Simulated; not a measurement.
# What InH (model cell, started as CsCl type) distorts into

Aim: this structure of InH (model cell, started as CsCl type) is to be tested for unstable modes, and one is followed downhill.

Method: DFT PBE, scalar-relativistic, plane waves, PAW.

The structure was built from a prototype and need not be the compound's stable phase.

## Step 1: Starting point

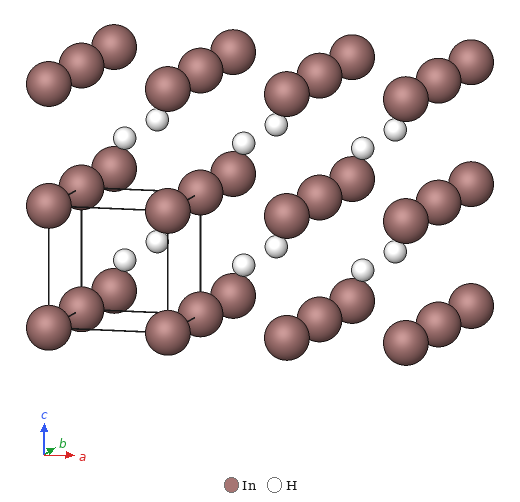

Start, viewed slightly off an axis; indium brown, hydrogen white. 3×2×2 cells are drawn. Some periodic images of atoms are drawn too.

## Step 2: The dispersion

The cell comes from relaxations at this level that are not shown. Stability and thermal properties need the whole zone. Linear response on a 4×4×4 q mesh gives force constants as far as a supercell of that size would.

File input.yaml:

```yaml
crystal:
  lattice:
    - [3.1749981601, 0.0, 0.0]
    - [0.0, 3.1749981601, 0.0]
    - [0.0, 0.0, 3.1749981601]
  atoms:
    - { symbol: In, position: [0.0, 0.0, 0.0] }
    - { symbol: H, position: [0.5, 0.5, 0.5] }
kpoints:
  mp_grid: { grid: [12, 12, 12] }
hamiltonian:
  xc: pbe
scf:
  occupations: { method: methfessel_paxton, width: 0.15 }
output:
  eigenvalues: true
phonons:
  method: dfpt
  qmesh: [4, 4, 4]
  temperatures: { t_max: 1000, t_step: 50 }
  qpath:
    path:
      - [[0.0, 0.0, 0.0], [0.0, 0.5, 0.0], [0.5, 0.5, 0.0], [0.0, 0.0, 0.0], [0.5, 0.5, 0.5], [0.0, 0.5, 0.0]]
      - [[0.5, 0.5, 0.5], [0.5, 0.5, 0.0]]
    npoints: 10
```

Command:

```sh
$ dft run input.yaml --threads 4 --pin off --max-ram 7168MiB --backend cpu --events-out ev --progress --plain --runs-dir out
```

Numbers of over 12 decimals in the logs are rounded to 6 here.

Output:

```text
Engine: dft, aarch64-unknown-linux-gnu
Pseudopotentials: kind: paw
Pseudopotential: In, paw, valence charge 13, recommended cutoff 420 eV (normal), In.paw
Pseudopotential: H, paw, valence charge 1, recommended cutoff 420 eV (normal), H.paw
Functional definition: PBE
  parameter kappa = 0.804
  parameter beta = 0.066725
  exchange = pbe_x(kappa = kappa, mu = beta*pi^2/3)
  correlation = pbe_c(beta = beta)
Crystal: 2 atoms, lattice volume = 32.006 Å³
Basis set: ecut = 420 eV, 619 PW (Γ), exchange–correlation on 48×48×48 points (8 copies of the dense FFT grid, shifted against one another)
Bands: 11, of which v1, the nominal top of the filled ones, is band 7 counted from 1 (6 counted from 0)
Symmetry: 48 space group operations
k-points: 84 of 1728
Non-local potential: In, projectors of the file, l = 0: 2, l = 1: 2, l = 2: 2, l = 3: 2
Non-local potential: H, projectors of the file, l = 0: 2, l = 1: 1
PAW form: soft (Blöchl's): semilocal exchange-correlation on the pseudo side does not see the compensation charge
PAW one-centre angular grid: In, 590 points (default); XC on 64 Gauss nodes
PAW one-centre angular grid: H, 110 points (default); XC on 64 Gauss nodes
Initial density: superposition of atomic densities (neutral atoms: chi_scale 0, normalization atom), corrected by the library's trained network
Initial wavefunctions: pseudopotential atomic-orbital guess
Functional: x = pbe(κ = 0.804, μ = 0.219515), c = pbe(β = 0.066725)
SCF iter   1: F=—  HF=-5612.605714 eV  |F-HF|=—  |Δ(HF+E_count)|=         —  Δρ=1.94e-3  dr2=1.71e-3  ethr=1.77e-3  ⟨swp⟩=5.0  Hψ=5249  notcnv=0
preconditioner: auto → none  [insulator: Δε(μ)=0.147 eV  Ē_g=17.421 eV  σ=0.150 eV  W_gap=0.65  n_scr=6 (ndim 8)  ℏωp=24.6 eV  f_vac=0.000  D(μ)=0.25/eV (n_scr^D=0)  ε∞_Penn≈3.0]
SCF iter   2: F=—  HF=-5612.604680 eV  |F-HF|=—  |Δ(HF+E_count)|=   1.03e-3  S|Δr|=    0.00e0  Δρ=3.83e-4  dr2=1.75e-5  ethr=1.22e-5  ⟨swp⟩=1.3  Hψ=1664  notcnv=0
SCF iter   3: F=—  HF=-5612.604723 eV  |F-HF|=—  |Δ(HF+E_count)|=   4.24e-5  S|Δr|=    0.00e0  Δρ=1.98e-4  dr2=4.62e-6  ethr=1.25e-7  ⟨swp⟩=2.4  Hψ=1274  notcnv=0
SCF iter   4: F=—  HF=-5612.604739 eV  |F-HF|=—  |Δ(HF+E_count)|=   1.58e-5  S|Δr|=    0.00e0  Δρ=3.19e-5  dr2=1.59e-7  ethr=3.30e-8  ⟨swp⟩=2.0  Hψ=1089  notcnv=0
SCF iter   5: F=—  HF=-5612.604739 eV  |F-HF|=—  |Δ(HF+E_count)|=   5.84e-7  S|Δr|=    0.00e0  Δρ=4.76e-6  dr2=4.50e-9  ethr=1.13e-9  ⟨swp⟩=2.0  Hψ=1492  notcnv=0
SCF iter   6: F=—  HF=-5612.604739 eV  |F-HF|=—  |Δ(HF+E_count)|=   7.44e-9  S|Δr|=    0.00e0  Δρ=6.66e-7  dr2=1.16e-10  ethr=3.21e-11  ⟨swp⟩=2.1  Hψ=1159  notcnv=0
SCF iter   7: F=-5612.604739 eV  HF=-5612.604739 eV  |F-HF|=1.82e-12  |Δ(HF+E_count)|=  4.18e-11  S|Δr|=    0.00e0  Δρ=1.31e-7  dr2=1.77e-12  ethr=1.00e-12  ⟨swp⟩=6.1  Hψ=3959  notcnv=0
SCF 1 converged in 7 iterations: F = -5612.604739 eV  dr2 = 1.77e-12
  greatest PAW one-centre occupation: 0.983 electrons in one spin orbital (limit 2), on the In atom at site 0 (counted from 0), in its partial waves of l = 2
Initial density: read from a saved state, or passed on in memory by an earlier SCF of this step, an earlier step, the calling program or the single point that the run made first
iter 1 solved again at ethr=6.75e-8 eV; its pass at ethr=3.10e-3 eV (dr2=9.45e-6 eV) is discarded
SCF iter   1: F=—  HF=-5612.604739 eV  |F-HF|=—  |Δ(HF+E_count)|=         —  Δρ=6.69e-7  dr2=6.84e-11  ethr=6.75e-8  ⟨swp⟩=3.3  Hψ=7803  notcnv=0
eigensolver tolerance schedule: the retry pair's looser diagonalisation over-reported the residual by 138234.33 of it (diagonalisation noise at an unbounded share of the residual, at the tolerance the schedule requests for it); recorded, not acted on — ethr = c·dr2/N_el stays at c = 1.0e-1
preconditioner: auto → none  [insulator: Δε(μ)=0.134 eV  Ē_g=17.445 eV  σ=0.150 eV  W_gap=0.62  n_scr=6 (ndim 8)  ℏωp=24.6 eV  f_vac=0.000  D(μ)=0.26/eV (n_scr^D=0)  ε∞_Penn≈3.0]
SCF iter   2: F=—  HF=-5612.604739 eV  |F-HF|=—  |Δ(HF+E_count)|=   3.59e-7  S|Δr|=    0.00e0  Δρ=5.10e-7  dr2=5.45e-11  ethr=1.00e-12  ⟨swp⟩=2.8  Hψ=1913  notcnv=0
SCF iter   3: F=—  HF=-5612.604739 eV  |F-HF|=—  |Δ(HF+E_count)|=  2.73e-11  S|Δr|=    0.00e0  Δρ=2.41e-7  dr2=1.17e-11  ethr=1.00e-12  ⟨swp⟩=1.0  Hψ=936  notcnv=0
SCF iter   4: F=-5612.604739 eV  HF=-5612.604739 eV  |F-HF|=1.82e-12  |Δ(HF+E_count)|=  4.55e-12  S|Δr|=    0.00e0  Δρ=7.10e-8  dr2=9.17e-13  ethr=1.00e-12  ⟨swp⟩=2.8  Hψ=2787  notcnv=0
SCF 2 converged in 4 iterations: F = -5612.604739 eV  dr2 = 9.17e-13
phonons: the bands overlap, so this run is a metal and interpolates without the dipole-dipole term. If the crystal is really an insulator or semiconductor, its LO-TO splitting is missing
NSCF: frozen V_eff on 84 k-points
NSCF: frozen V_eff on 196 k-points
DFPT response loops at q = (0, 0, 0) (fractional): preconditioner auto → Kerker (q_TF=auto, 2.377 Å⁻¹) (partly filled bands, converged f_vac=0.000); β = 1.00, the filter's whole step (`scf.mixing.beta` (0.50) is not read by the response loops under this deck's `scf.mixing.preconditioner`; to damp them name `kerker` or `kerker_dos`, under which they read `scf.mixing.beta`, and type it under 1.00, their step now; both keys bind the ground state too); Broyden in place of MSR1
NSCF: frozen V_eff on 1176 k-points
DFPT response loops at q = (0, 0, 0.25) (fractional): mixed as the last ones told, above
NSCF: frozen V_eff on 686 k-points
DFPT response loops at q = (0, 0, -0.5) (fractional): mixed as the last ones told, above
NSCF: frozen V_eff on 2016 k-points
DFPT response loops at q = (0, 0.25, 0.25) (fractional): mixed as the last ones told, above
NSCF: frozen V_eff on 1176 k-points
DFPT response loops at q = (0, 0.25, -0.5) (fractional): mixed as the last ones told, above
NSCF: frozen V_eff on 686 k-points
DFPT response loops at q = (0, -0.5, -0.5) (fractional): mixed as the last ones told, above
NSCF: frozen V_eff on 1872 k-points
DFPT response loops at q = (0.25, 0.25, 0.25) (fractional): mixed as the last ones told, above
NSCF: frozen V_eff on 2016 k-points
DFPT response loops at q = (0.25, 0.25, -0.5) (fractional): mixed as the last ones told, above
NSCF: frozen V_eff on 1176 k-points
DFPT response loops at q = (0.25, -0.5, -0.5) (fractional): mixed as the last ones told, above
NSCF: frozen V_eff on 392 k-points
DFPT response loops at q = (-0.5, -0.5, -0.5) (fractional): mixed as the last ones told, above
SCF converged after 7 iterations
Stability not checked: this state was not tested for a lower state beside it, because cold or Methfessel-Paxton smearing, or corrected tetrahedra, fill the levels in a way that the test cannot read (fill_not_monotonic; see scf.lower_state_search)
Free energy (F): -5612.604739 eV
Harris-Foulkes:  -5612.604739 eV  (|F-HF|=1.82e-12)
Internal energy: -5612.605371 eV  (E = F + TS)
E sigma→0 (E₀):  -5612.604897 eV
Entropy (-TS):   0.000632 eV (0.316 meV/atom)
Fermi energy:    8.221120 eV
Step filling:    the computed levels leave a gap of 0.0000 eV = 0.0 smearing widths at the electron count; against every level under it full and every level over it empty, smearing changes F+E_penalty+E_count by +0.152 meV and its σ→0 estimate by -6.26e-3 meV
--- Per-component energies (eV) ---
  E_band       = -46.360029
  E_kinetic    = 252.325803
  E_local      = -1173.053505  (includes V_loc(G=0)·N_el)
  E_nonlocal   = 367.431638
  E_hartree    = 457.742422
  E_xc         = -224.376772
  E_vxc        = -110.695945  (∫ρ·V_xc dr)
  E_paw        = -4151.607060  (= ΣΔE_a)
  E_vpaw       = -297.851884  (= ΣTr[D̂ρ^β])
  E_aug_tail   = -0.000990  (compensation charges beyond the density's cutoff)
  E_ewald      = -1141.066908
  E_smearing   = 0.000632  (= −TS)
  E_closure    = 0.000000  (closes the sum)
  Σ components = -5612.604739   (vs F -5612.604739, Δ=0.00e0)
--- Band table (eV; the first three rows and the last of 84) ---
  k-point 0: bands = [... 3 lower, -6.1939, -6.1939, -1.3108, 10.4287, 14.2470, 14.2470, 14.2470, 17.6213]
  k-point 1: bands = [... 3 lower, -6.2039, -6.1931, -1.2021, 10.0331, 13.7002, 14.3708, 14.3708, 17.6932]
  k-point 2: bands = [... 3 lower, -6.2309, -6.1908, -0.8743, 8.8746, 13.1618, 14.7348, 14.7348, 17.9098]
  k-point 83: bands = [... 3 lower, -6.0398, -6.0398, 6.9288, 9.7153, 9.8973, 9.8973, 9.8973, 13.9950]
--- Phonons (Γ-DFPT): 2 representative perturbations + reference (Σ response iterations 6) ---
  ASR residual: 8.196e-5 → 0.000e0 eV/Å²; symmetrization residual: 3.856e-7 eV/Å²
  ASR residual per site (eV/Å²): 8.20e-5 1.75e-5
  Γ frequencies (cm⁻¹): -528.58 -528.58 -528.58 0.00 0.00 0.00
--- Phonons (arbitrary-q DFPT): 10 irreducible q on the 4×4×4 mesh ---
  q = [0.0000, 0.0000, 0.0000] (star 1, of the zone-centre solve; hermiticity 7.51e-7, symmetrization 5.92e-12): -528.58 -528.58 -528.58 -0.00 0.00 0.00
  q = [0.0000, 0.0000, 0.2500] (star 6, 4 solved perturbations in 1848 linear systems a pass and spin channel, the states on 588 of 1728 k-point pairs; hermiticity 2.55e-7, symmetrization 3.60e-12): -317.43 -317.43 -82.00 -29.46 -29.46 89.21
  q = [0.0000, 0.0000, -0.5000] (star 3, 4 solved perturbations in 1078 linear systems a pass and spin channel, the states on 343 of 1728 k-point pairs; hermiticity 1.33e-14, symmetrization 3.62e-13): -147.07 -147.07 -61.04 -61.04 114.70 124.11
  q = [0.0000, 0.2500, 0.2500] (star 12, 4 solved perturbations in 3108 linear systems a pass and spin channel, the states on 1008 of 1728 k-point pairs; hermiticity 2.64e-7, symmetrization 1.87e-12): -402.87 -126.14 36.68 38.59 73.51 103.73
  q = [0.0000, 0.2500, -0.5000] (star 12, 6 solved perturbations on 588 of 1728 k-point pairs; hermiticity 1.79e-7, symmetrization 2.37e-14): -383.66 -208.09 -64.24 70.48 115.22 148.05
  q = [0.0000, -0.5000, -0.5000] (star 3, 4 solved perturbations in 1078 linear systems a pass and spin channel, the states on 343 of 1728 k-point pairs; hermiticity 1.20e-7, symmetrization 2.08e-13): -396.67 -396.67 -67.66 107.74 107.74 276.13
  q = [0.2500, 0.2500, 0.2500] (star 8, 2 solved perturbations on 936 of 1728 k-point pairs; hermiticity 3.20e-7, symmetrization 6.00e-13): -274.54 -274.54 71.37 71.95 71.95 233.09
  q = [0.2500, 0.2500, -0.5000] (star 12, 4 solved perturbations in 3108 linear systems a pass and spin channel, the states on 1008 of 1728 k-point pairs; hermiticity 3.64e-8, symmetrization 2.56e-12): -315.05 -261.66 -179.17 40.63 68.35 109.19
  q = [0.2500, -0.5000, -0.5000] (star 6, 4 solved perturbations in 1848 linear systems a pass and spin channel, the states on 588 of 1728 k-point pairs; hermiticity 3.60e-8, symmetrization 5.09e-14): -360.94 -360.94 -170.93 26.40 101.81 101.81
  q = [-0.5000, -0.5000, -0.5000] (star 1, 2 solved perturbations on 196 of 1728 k-point pairs; hermiticity 2.38e-14, symmetrization 2.89e-12): -209.05 -209.05 -209.05 89.82 89.82 89.82
  sum rule: each row above includes the acoustic sum rule's correction from the zone centre's row sums; it moved no ω² by more than (2.17 cm⁻¹)²
  mesh force constants: q→R imaginary residual 1.38e-18; ASR residual 8.196e-5 → 0.000e0 eV/Å²; symmetrization residual 1.110e-15 eV/Å²
  interpolated dispersion: 62 rows × 6 modes
  density of states and harmonic sums: on the 20×20×20 q-mesh, interpolated from the force constants of a 4×4×4 supercell (no non-analytic term)
  largest difference from the sums on the solved wave vectors: F 2.24e-2 eV, S 3.12e-5 and C_V 1.16e-5 eV/K
  zero-point energy: 0.016961 eV/cell   skipped modes (ω ≤ 0): 903, of them read as no rigid motion or as one in doubt: 900 (3.071e0 modes/cell left out, lowest -528.58 cm⁻¹)   left out of the sums: 5.12e-1 of the cell's modes: C_V's classical limit lies that fraction below 3 k_B per atom; for a crystal, a wire or a layer, F and S can be off by more, and a phonons.interpolated_qmesh denser along its periods is the remedy for the sampling
```

Elapsed: 2.2 min, on 4 threads of Arm Neoverse V1, shared host; peak memory 1.1 GiB.

In the SCF lines HF is the Harris–Foulkes energy and dr2 the Hartree energy of the density residual, in eV; the loop may stop once dr2 is under the threshold and the program's other checks hold. Hψ counts applications of the Hamiltonian.

Numbers from this step:

| Item | Value |
| --- | --- |
| volume per atom | 16.00 Å³ |
| gap on the k-mesh | 0 eV |
| sum-rule residual before enforcement | 8.20e-5 eV/Å² |
| lowest frequency on the path | -528.6 cm⁻¹ |
| point group | m-3m |
| highest frequency on the path or at a solved wavevector | 276.1 cm⁻¹ |
| highest optical mode at the zone centre (no LO-TO term) | -528.6 cm⁻¹ |
| lowest optical zone-centre mode | -528.6 cm⁻¹ |
| lowest mode on the q mesh (acoustic modes at Γ apart) | -528.6 cm⁻¹ |

Frequencies (cm⁻¹) solved at each irreducible wavevector; negative means imaginary. Frequencies by wavevector, by row:

| q in reciprocal lattice units | star | mode 1 | mode 2 | mode 3 | mode 4 | mode 5 | mode 6 |
| --- | --- | --- | --- | --- | --- | --- | --- |
| 0 0 0 | 1 | -528.6 | -528.6 | -528.6 | 0 | 0 | 0 |
| 0 0 0.25 | 6 | -317.4 | -317.4 | -82 | -29.5 | -29.5 | 89.2 |
| 0 0 -0.5 | 3 | -147.1 | -147.1 | -61 | -61 | 114.7 | 124.1 |
| 0 0.25 0.25 | 12 | -402.9 | -126.1 | 36.7 | 38.6 | 73.5 | 103.7 |
| 0 0.25 -0.5 | 12 | -383.7 | -208.1 | -64.2 | 70.5 | 115.2 | 148.1 |
| 0 -0.5 -0.5 | 3 | -396.7 | -396.7 | -67.7 | 107.7 | 107.7 | 276.1 |
| 0.25 0.25 0.25 | 8 | -274.5 | -274.5 | 71.4 | 72 | 72 | 233.1 |
| 0.25 0.25 -0.5 | 12 | -315.1 | -261.7 | -179.2 | 40.6 | 68.3 | 109.2 |
| 0.25 -0.5 -0.5 | 6 | -360.9 | -360.9 | -170.9 | 26.4 | 101.8 | 101.8 |
| -0.5 -0.5 -0.5 | 1 | -209.1 | -209.1 | -209.1 | 89.8 | 89.8 | 89.8 |

Interpolated from a 4×4×4 q mesh. The phonon branches at the labelled points (cm⁻¹):

| point | branch 1 | branch 2 | branch 3 | branch 4 | branch 5 | branch 6 |
| --- | --- | --- | --- | --- | --- | --- |
| Γ | -529 | -529 | -529 | 0 | 0 | 0 |
| X | -147 | -147 | -61 | -61 | 115 | 124 |
| M | -397 | -397 | -68 | 108 | 108 | 276 |
| Γ | -529 | -529 | -529 | 0 | 0 | 0 |
| R | -209 | -209 | -209 | 90 | 90 | 90 |
| X | -147 | -147 | -61 | -61 | 115 | 124 |
| jump to R | -209 | -209 | -209 | 90 | 90 | 90 |
| M | -397 | -397 | -68 | 108 | 108 | 276 |

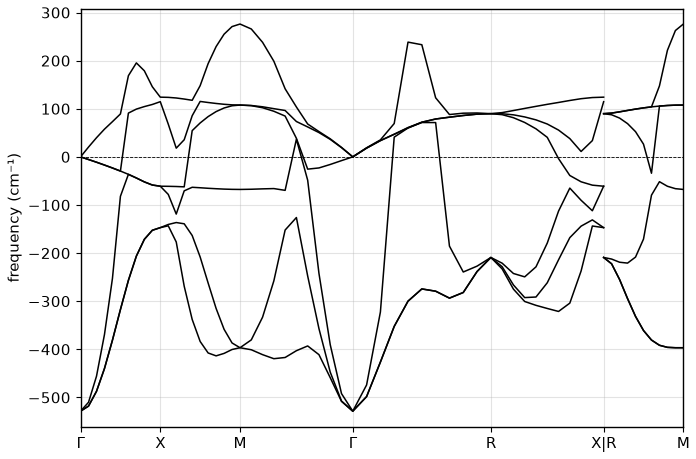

Phonon branches along the path.

Symmetry leaves 10 wavevectors to solve. The lowest mode among them, the acoustic zeros apart, lies at Γ and is imaginary, 528.6i cm⁻¹, so the energy falls along it.

## Step 3: The mode frozen in, largest atomic shift 0 Å

The mode followed lies at q = (0, 0.25, 0.25) with frequency 402.9i cm⁻¹, one of the unstable modes though not the softest. At small amplitude the distorted cell has space group no. 51 by a symmetry search on the positions. The undistorted cell that holds it gives the zero of energy on the same k mesh.

System of this step: InH (model cell, started as CsCl type). The structure is cubic, space group Pm-3m (No. 221). The conventional cell has a = 3.175 Å, b = 3.175 Å, c = 3.175 Å, α = 90.00°, β = 90.00°, γ = 90.00°. Nearest to In lie 8 H at 2.75 Å. Nearest to H lie 8 In at 2.75 Å. Farther neighbours are not listed.

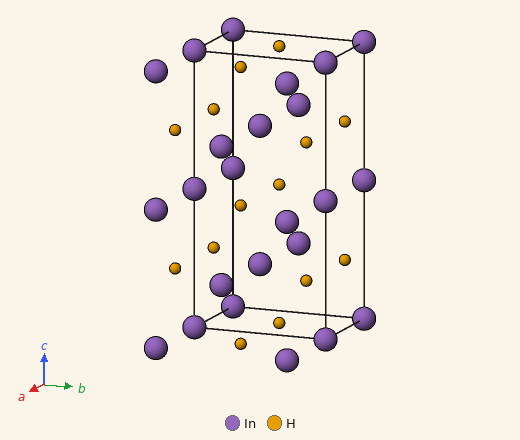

The cell of this step (indium purple, hydrogen orange). 2×1×1 cells are drawn. Some periodic images of atoms are drawn too.

File input.yaml:

```yaml
crystal:
  lattice:
    - [3.1749981601, 0.0, 0.0]
    - [0.0, 3.1749981601, -3.1749981601]
    - [0.0, 6.3499963202, 6.3499963202]
  atoms:
    - { symbol: In, position: [0.0, 0.0, 0.0] }
    - { symbol: In, position: [0.0, 0.5, 0.25] }
    - { symbol: In, position: [0.0, 0.0, 0.5] }
    - { symbol: In, position: [0.0, 0.5, 0.75] }
    - { symbol: H, position: [0.5, 0.0, 0.25] }
    - { symbol: H, position: [0.5, 0.5, 0.5] }
    - { symbol: H, position: [0.5, 0.0, 0.75] }
    - { symbol: H, position: [0.5, 0.5, 0.0] }
kpoints:
  mp_grid: { grid: [10, 8, 4] }
hamiltonian:
  xc: pbe
scf:
  occupations: { method: methfessel_paxton, width: 0.15 }
output:
  forces: true
  stress: true
  eigenvalues: true
```

Output:

```text
[...]
Crystal: 8 atoms, lattice volume = 128.024 Å³
Basis set: ecut = 420 eV, 2511 PW (Γ), exchange–correlation on 48×64×128 points (8 copies of the dense FFT grid, shifted against one another)
Bands: 36, of which v1, the nominal top of the filled ones, is band 28 counted from 1 (27 counted from 0)
Symmetry: 32 space group operations
[...]
k-points: 90 of 320
[...]
k-point 0: bands = [... 24 lower, 5.9817, 7.2566, 7.2566, 7.4500, 7.4500, 9.5706, 9.5706, 10.4026, ... 4 higher]
  k-point 1: bands = [... 24 lower, 6.0641, 6.8037, 7.4101, 8.2601, 8.5931, 8.7275, 10.0154, 10.7584, ... 4 higher]
  k-point 2: bands = [... 24 lower, 6.3406, 6.3406, 7.8628, 7.8628, 9.1718, 9.1718, 10.8101, 10.8101, ... 4 higher]
  k-point 89: bands = [... 24 lower, 5.0838, 5.0838, 5.0838, 5.0838, 8.7819, 8.7819, 8.7819, 8.7819, ... 4 higher]
[key lines of the parts left out:]
SCF converged after 6 iterations
Free energy (F): -22450.392011 eV
Fermi energy:    8.181337 eV
P = ⅓ Tr σ = -0.2180 GPa (-2.180 kbar)
```

Run time: 6.3 s. Hardware: 4 threads; peak memory 0.61 GiB.

Numbers from this step:

| Item | Value |
| --- | --- |
| pressure | -0.2180 GPa |
| energy from the undistorted cell | 0 meV/atom |

The run ends at a pressure of -0.22 GPa.

## Step 4: The mode frozen in, largest atomic shift 0.6 Å

The atoms are moved along the unstable eigenvector, the largest shift by 0.6 Å, with the cell fixed.

input.yaml, the sections that differ from step 3:

```yaml
crystal:
  lattice:
    - [3.1749981601, 0.0, 0.0]
    - [0.0, 3.1749981601, -3.1749981601]
    - [0.0, 6.3499963202, 6.3499963202]
  atoms:
    - { symbol: In, position: [0.0, 0.0011907615, 0.0] }
    - { symbol: In, position: [0.0, 0.5, 0.25] }
    - { symbol: In, position: [0.0, -0.0011907615, 0.5] }
    - { symbol: In, position: [0.0, 0.5, 0.75] }
    - { symbol: H, position: [0.5, 0.0, 0.25] }
    - { symbol: H, position: [0.5, 0.6336265558, 0.5] }
    - { symbol: H, position: [0.5, 0.0, 0.75] }
    - { symbol: H, position: [0.5, 0.3663734442, 0.0] }
# kpoints, hamiltonian, scf, output: as in step 3
```

Output:

```text
[...]
Crystal: 8 atoms, lattice volume = 128.024 Å³
Basis set: ecut = 420 eV, 2511 PW (Γ), exchange–correlation on 48×64×128 points (8 copies of the dense FFT grid, shifted against one another)
Bands: 36, of which v1, the nominal top of the filled ones, is band 28 counted from 1 (27 counted from 0)
Symmetry: 8 space group operations
[...]
k-points: 90 of 320
[...]
k-point 0: bands = [... 24 lower, 6.2851, 6.4195, 7.2508, 7.5011, 8.6831, 8.9532, 9.5582, 12.1368, ... 4 higher]
  k-point 1: bands = [... 24 lower, 6.3359, 6.4648, 7.3899, 7.8038, 8.8414, 9.3055, 10.0285, 11.9135, ... 4 higher]
  k-point 2: bands = [... 24 lower, 6.4524, 6.4524, 7.4656, 7.4656, 9.9589, 9.9589, 10.4769, 10.4769, ... 4 higher]
  k-point 89: bands = [... 24 lower, 5.0407, 5.0407, 5.7539, 5.7539, 8.0062, 8.0062, 9.2627, 9.2627, ... 4 higher]
[key lines of the parts left out:]
SCF converged after 7 iterations
Free energy (F): -22450.581279 eV
Fermi energy:    8.080732 eV
P = ⅓ Tr σ = 0.5538 GPa (5.538 kbar)
```

Run time: 6.3 s. Hardware: 4 threads; peak memory 0.61 GiB.

Numbers from this step:

| Property | Result |
| --- | --- |
| pressure | 0.5538 GPa |
| energy from the undistorted cell | -23.69 meV/atom |

The energy, extrapolated to zero smearing, is -23.69 meV/atom against the undistorted cell.

The run ends at a pressure of 0.55 GPa, with forces up to 0.19 eV/Å.

(Part 1 of 3 ends here.)

[Logs are printed without paths, hosts, clocks, repeated set-up lines and the standing remarks that a program may print on its own settings, such as how far it seeks lower states.]

[Hosts, paths, dates, database ids (printed as entryN), source tags and the programs' standing remarks are cut or masked in the printed files.]
